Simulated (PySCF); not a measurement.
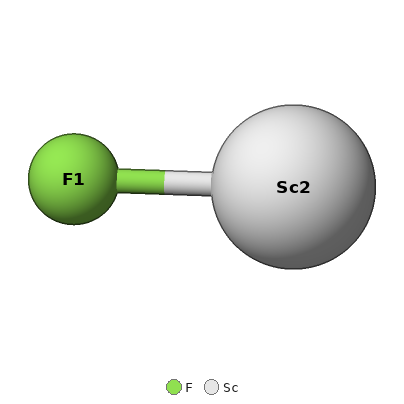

Numbered structure. Charge 0, singlet. Computed geometry: PBE0-D3(BJ)/def2-SVP optimisation. No frequency run is at hand to confirm it as a minimum.

List the bonds and their lengths.

| bond | length (Å) |
| --- | --- |
| F1–Sc2 | 1.765 |

The PBE0-D3(BJ)/def2-SVP geometry optimisation behind this (2 atoms in its input) needed 9.3 s of wall time on one thread (processor not recorded).
